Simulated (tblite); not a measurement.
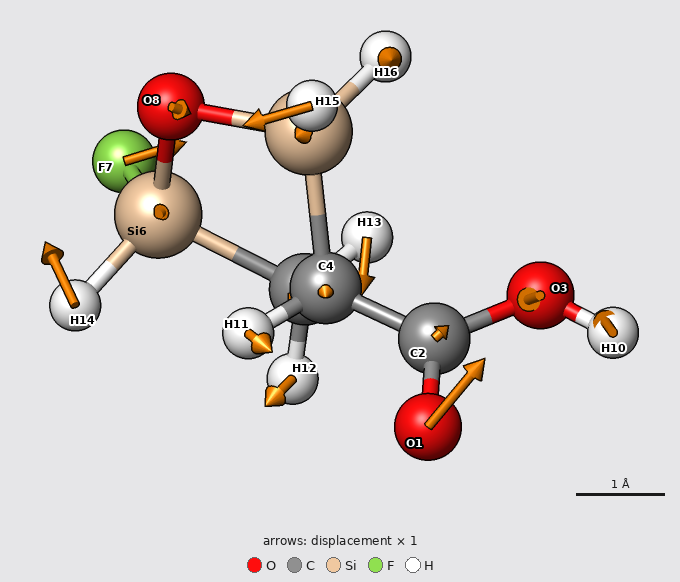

This is a relaxation of C₃H₇FO₃Si₂. The starting structure is drawn; orange arrows show the displacements, at their true length. The two geometries are superimposed by the best rigid fit.

The picture is a ball-and-stick view, seen at a tilt.

Computed with GFN2-xTB geometry optimisation, gas phase in tblite. 

> Describe the change and its energy.

The atom that moves furthest after the best rigid fit is an O atom (1.06 Å). Largest moves by element: O 1.06 Å, H 0.98 Å, F 0.77 Å, C 0.40 Å, Si 0.29 Å. Near-neighbour distances that change, for instance: O–Si 1.745 → 1.632 Å, C–Si 1.847 → 1.937 Å, C–O 1.292 → 1.207 Å, F–Si 1.658 → 1.605 Å. Among the angles between lasting bonds that change: C–Si–H 104.5° → 122.0°, Si–O–Si 103.1° → 120.5°, C–O–H 119.0° → 109.6°. Groups turn about C–Si by about 35°, C–C by about 30°, C–C by about 25°. Over 109 geometry steps the energy falls by 1.491 eV.

Time and hardware: the GFN2-xTB geometry optimisation behind this (16 atoms in its input) took 0.93 s (wall time) on one thread of Arm Neoverse V1, with a peak memory of 0.18 GiB. The host was shared, so the time is rough.
